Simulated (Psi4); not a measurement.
Single-point calculation of SiPH4O

SiPH4O, multiplicity 2, computed with HF/def2-SVP, UHF (Psi4 1.11).

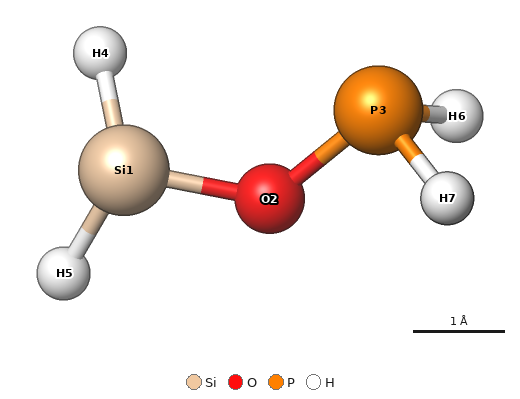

Fig. 1: The input geometry (ball-and-stick view, seen at a tilt; atoms are numbered from 1 in the order of the input).

**Input (job.in)**
```
memory 1.6 GB

molecule {
  0 2
  Si     1.54522905     1.06202608    -1.14592992
  O      0.57145318    -1.47039590     0.38134673
  P     -1.78049995    -1.57773234     2.41431410
  H      2.21211340     3.03357735     0.73944983
  H      3.71236697     0.23338118    -2.68548980
  H     -0.57806722    -3.00636529     4.35128337
  H     -3.04623851    -3.74978355     1.45622295
  units bohr
  symmetry c1
}

set globals {
  reference uhf
}

E, wfn = energy("scf/def2-SVP", return_wfn=True)
print_variables()
```

Run on 1 thread of Intel Xeon @ 2.50GHz (Skylake/Cascade Lake), 189 GiB of memory available, shared host.

Command:
```bash
psi4 -i job.in -o job.out -n 1
```

**The program's output**
```
Psi4 1.11 release

   => Loading Basis Set <=

    Name: DEF2-SVP
    Role: ORBITAL
    Keyword: BASIS

         ---------------------------------------------------------
                                   SCF
                              UHF Reference
                        1 Threads,   1525 MiB Core
         ---------------------------------------------------------

  ==> Geometry <==

    Molecular point group: c1
    Full point group: C1

    Geometry (in Bohr), charge = 0, multiplicity = 2:

       Center              X                  Y                   Z               Mass
    ------------   -----------------  -----------------  -----------------  -----------------
         SI           1.551047253240     1.646898728498    -1.813366623420    27.976926534650
         O            0.577271383240    -0.885523251502    -0.286089973420    15.994914619570
         P           -1.774681746760    -0.992859691502     1.746877396580    30.973761998420
         H            2.217931603240     3.618449998498     0.072013126580     1.007825032230
         H            3.718185173240     0.818253828498    -3.352926503420     1.007825032230
         H           -0.572249016760    -2.421492641502     3.683846666580     1.007825032230
         H           -3.040420306760    -3.164910901502     0.788786246580     1.007825032230

  Running in c1 symmetry.

  Rotational constants: A =      1.27306  B =      0.11459  C =      0.10957 [cm^-1]
  Rotational constants: A =  38165.41174  B =   3435.35074  C =   3284.87964 [MHz]
  Nuclear repulsion =  149.781559488385142

  Charge       = 0
  Multiplicity = 2
  Electrons    = 41
  Nalpha       = 21
  Nbeta        = 20

  ==> Algorithm <==

  SCF Algorithm Type is DF.
  DIIS enabled.
  MOM disabled.
  Fractional occupation disabled.
  Guess Type is SAD.
  Energy threshold   = 1.00e-06
  Density threshold  = 1.00e-06
  Integral threshold = 1.00e-12

  ==> Primary Basis <==

  Basis Set: DEF2-SVP
    Blend: DEF2-SVP
    Number of shells: 34
    Number of basis functions: 70
    Number of Cartesian functions: 73
    Spherical Harmonics?: true
    Max angular momentum: 2

   => Loading Basis Set <=

    Name: (DEF2-SVP AUX)
    Role: JKFIT
    Keyword: DF_BASIS_SCF

  ==> Integral Setup <==

  DFHelper Memory: AOs need 0.017 GiB; user supplied 1.118 GiB.
  SCF_SUBTYPE=INCORE selected. In-core MEM_DF algorithm will be used.
  Using in-core AOs.

  ==> MemDFJK: Density-Fitted J/K Matrices <==

    J tasked:                   Yes
    K tasked:                   Yes
    wK tasked:                   No
    Memory [MiB]:              1144
    Algorithm:                 Core
    Schwarz Cutoff:           1E-12
    Mask sparsity (%):       1.7551
    Fitting Condition:        1E-10

   => Auxiliary Basis Set <=

  Basis Set: (DEF2-SVP AUX)
    Blend: DEF2-UNIVERSAL-JKFIT
    Number of shells: 125
    Number of basis functions: 405
    Number of Cartesian functions: 483
    Spherical Harmonics?: true
    Max angular momentum: 4

  Minimum eigenvalue in the overlap matrix is 1.3705301955E-02.
  Reciprocal condition number of the overlap matrix is 3.2563833120E-03.
    Using symmetric orthogonalization.

  ==> Pre-Iterations <==

  SCF Guess: Superposition of Atomic Densities via on-the-fly atomic UHF (no occupation information).

   -------------------------
    Irrep   Nso     Nmo
   -------------------------
     A         70      70
   -------------------------
    Total      70      70
   -------------------------

  ==> Iterations <==

                           Total Energy        Delta E     RMS |[F,P]|

   @DF-UHF iter SAD:  -705.90151298444698   -7.05902e+02   0.00000e+00
   @DF-UHF iter   1:  -706.51358487882965   -6.12072e-01   5.18568e-03 DIIS/ADIIS
   @DF-UHF iter   2:  -706.56788062489215   -5.42957e-02   3.31342e-03 DIIS/ADIIS
   @DF-UHF iter   3:  -706.58932498141235   -2.14444e-02   6.17941e-04 DIIS/ADIIS
   @DF-UHF iter   4:  -706.59108744100479   -1.76246e-03   1.04052e-04 DIIS/ADIIS
   @DF-UHF iter   5:  -706.59118750385892   -1.00063e-04   3.62506e-05 DIIS
   @DF-UHF iter   6:  -706.59120192878322   -1.44249e-05   1.22042e-05 DIIS
   @DF-UHF iter   7:  -706.59120361950909   -1.69073e-06   4.93575e-06 DIIS
   @DF-UHF iter   8:  -706.59120392361888   -3.04110e-07   2.06373e-06 DIIS
   @DF-UHF iter   9:  -706.59120399306573   -6.94469e-08   1.17559e-06 DIIS
   @DF-UHF iter  10:  -706.59120402480335   -3.17376e-08   6.27691e-07 DIIS
  Energy and wave function converged.

  ==> Post-Iterations <==

   @Spin Contamination Metric:   2.940018355E-03
   @S^2 Expected:                7.500000000E-01
   @S^2 Observed:                7.529400184E-01
   @S   Expected:                5.000000000E-01
   @S   Observed:                5.000000000E-01

    Orbital Energies [Eh]
    ---------------------

    Alpha Occupied:

       1A    -79.963311     2A    -68.790055     3A    -20.562565
       4A     -7.526664     5A     -6.159384     6A     -5.426332
       7A     -5.424886     8A     -5.423501     9A     -4.274932
      10A     -4.267091    11A     -4.265681    12A     -1.345339
      13A     -0.859750    14A     -0.711911    15A     -0.620116
      16A     -0.613428    17A     -0.582190    18A     -0.498335
      19A     -0.474492    20A     -0.373845    21A     -0.330716

    Alpha Virtual:

      22A      0.125072    23A      0.175001    24A      0.194882
      25A      0.203562    26A      0.217530    27A      0.249977
      28A      0.309700    29A      0.448012    30A      0.472785
      31A      0.511887    32A      0.522445    33A      0.614603
      34A      0.633743    35A      0.640874    36A      0.660744
      37A      0.683482    38A      0.686725    39A      0.763046
      40A      0.782546    41A      0.821451    42A      0.836189
      43A      0.860602    44A      0.876484    45A      0.952102
      46A      1.128235    47A      1.176891    48A      1.189968
      49A      1.226229    50A      1.398509    51A      1.410754
      52A      1.601666    53A      1.662542    54A      1.721910
      55A      1.744577    56A      1.765081    57A      1.864633
      58A      1.885542    59A      1.938107    60A      1.970485
      61A      2.036402    62A      2.317359    63A      2.432180
      64A      2.468420    65A      2.491757    66A      3.023315
      67A      3.056011    68A      3.100950    69A      3.458646
      70A      3.501040

    Beta Occupied:

       1A    -79.963353     2A    -68.784460     3A    -20.558359
       4A     -7.526711     5A     -6.150790     6A     -5.426545
       7A     -5.424879     8A     -5.423542     9A     -4.263768
      10A     -4.262290    11A     -4.254442    12A     -1.334453
      13A     -0.855856    14A     -0.684092    15A     -0.614575
      16A     -0.591602    17A     -0.564840    18A     -0.485577
      19A     -0.460751    20A     -0.371960

    Beta Virtual:

      21A      0.061512    22A      0.139511    23A      0.179746
      24A      0.207102    25A      0.218567    26A      0.245809
      27A      0.261624    28A      0.327444    29A      0.452823
      30A      0.483385    31A      0.521027    32A      0.580020
      33A      0.621068    34A      0.650397    35A      0.669427
      36A      0.681269    37A      0.697062    38A      0.711853
      39A      0.774548    40A      0.791868    41A      0.826657
      42A      0.853805    43A      0.870778    44A      0.886054
      45A      0.963496    46A      1.140548    47A      1.188344
      48A      1.191317    49A      1.228112    50A      1.403033
      51A      1.421824    52A      1.606147    53A      1.666070
      54A      1.730410    55A      1.746838    56A      1.765348
      57A      1.871474    58A      1.893092    59A      1.939525
      60A      1.977325    61A      2.038263    62A      2.325019
      63A      2.432231    64A      2.468544    65A      2.498560
      66A      3.031793    67A      3.063240    68A      3.108885
      69A      3.464193    70A      3.505814

    Final Occupation by Irrep:
              A
    DOCC [    20 ]
    SOCC [     1 ]
    NA   [    21 ]
    NB   [    20 ]

  @DF-UHF Final Energy:  -706.59120402480335

   => Energetics <=

    Nuclear Repulsion Energy =            149.7815594883851418
    One-Electron Energy =               -1276.2482064087441813
    Two-Electron Energy =                 419.8754428955555795
    Total Energy =                       -706.5912040248033463

  UHF NO Occupations:
  HONO-2 :   19  A 1.9997843
  HONO-1 :   20  A 1.9988749
  HONO-0 :   21  A 1.0000000
  LUNO+0 :   22  A 0.0011251
  LUNO+1 :   23  A 0.0002157
  LUNO+2 :   24  A 0.0000628
  LUNO+3 :   25  A 0.0000312

Computation Completed

Properties will be evaluated at   0.000000,   0.000000,   0.000000 [a0]

Properties computed using the SCF density matrix

 Multipole Moments:

 ------------------------------------------------------------------------------------
     Multipole            Electronic (a.u.)      Nuclear  (a.u.)        Total (a.u.)
 ------------------------------------------------------------------------------------

 L = 1.  Multiply by 2.5417464519 to convert [e a0] to [Debye]
 Dipole X            :         -2.1944768            2.0360539           -0.1584230
 Dipole Y            :          0.1070437           -0.0701989            0.0368448
 Dipole Z            :          0.3190477           -0.2809720            0.0380757
 Magnitude           :                                                    0.1670483

 ------------------------------------------------------------------------------------

	total time  =          2 seconds =       0.03 minutes

  Variable Map:
  ----------------------------------------------------------------------------
  "CURRENT ENERGY"           =>    -706.591204024803
  "CURRENT REFERENCE ENERGY" =>    -706.591204024803
  "DD SOLVATION ENERGY"      =>       0.000000000000
  "HF KINETIC ENERGY"        =>     706.239559610234
  "HF POTENTIAL ENERGY"      =>   -1412.830763635037
  "HF TOTAL ENERGY"          =>    -706.591204024803
  "HF VIRIAL RATIO"          =>       2.000497910956
  "NUCLEAR REPULSION ENERGY" =>     149.781559488385
  "ONE-ELECTRON ENERGY"      =>   -1276.248206408744
  "PCM POLARIZATION ENERGY"  =>       0.000000000000
  "PE ENERGY"                =>       0.000000000000
  "SCF ITERATION ENERGY"     =>    -706.591204024803
  "SCF ITERATIONS"           =>      10.000000000000
  "SCF TOTAL ENERGY"         =>    -706.591204024803
  "TWO-ELECTRON ENERGY"      =>     419.875442895556

  Array Variable Map:
  ----------------------------------------------------------------------------
  "CURRENT DIPOLE"           =>      -0.158422960428 ... 0.038075679707 1 by 3
  "SCF DIPOLE"               =>      -0.158422960428 ... 0.038075679707 1 by 3
  "SCF TOTAL ENERGIES"       =>    -705.901512984447 ... -706.591204024803 1 by 11

    Psi4 run time: 0:00:03.00
```

**Results in brief**

| quantity | value |
| --- | --- |
| outcome | converged |
| total energy | −706.591204 hartree |
| basis functions | 70 |
| ⟨S²⟩ | 0.753 |
| dipole moment | 0.42 D |
| wall time | 6.3 s |
| peak memory | 0.2 GiB |
